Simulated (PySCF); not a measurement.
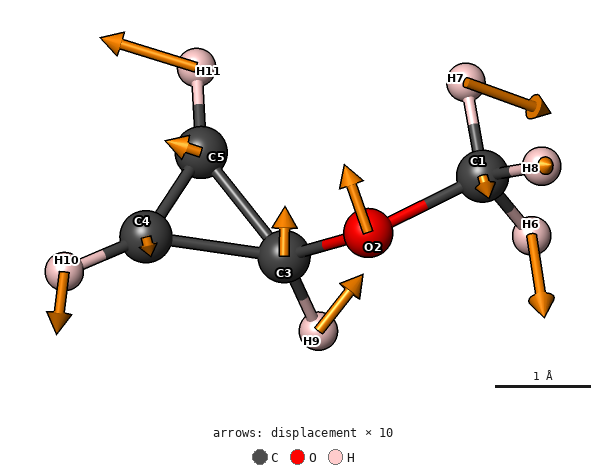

This is a relaxation of C4H6O. The starting structure is drawn; orange arrows show the displacements, 10 times their true length. The two geometries are superimposed by the best rigid fit.

Style: ball-and-stick. Shown at a tilt.

The start comes from GFN2-xTB.

Theory: PBE0-D3(BJ)/def2-SVP geometry optimisation, gas phase (PySCF). 

Question: Which element moves most?

Answer: Hydrogen: up to 0.11 Å, against 0.08 Å for oxygen.

Question: What happened in the run?

Answer: The largest move after the best rigid fit is that of H7, 0.11 Å. Largest moves by element: H 0.11 Å, O 0.08 Å, C 0.05 Å. Near-neighbour distances that change, for instance: C4–H10 1.062 → 1.088 Å, C3–H9 1.092 → 1.106 Å, C1–O2 1.408 → 1.395 Å, C3–C4 1.486 → 1.473 Å. Over 7 geometry steps the energy falls by 4.85 kJ/mol. The largest force component goes from 1.1 to 0.015 eV/Å. The run took roughly 23 core-seconds on a shared host.
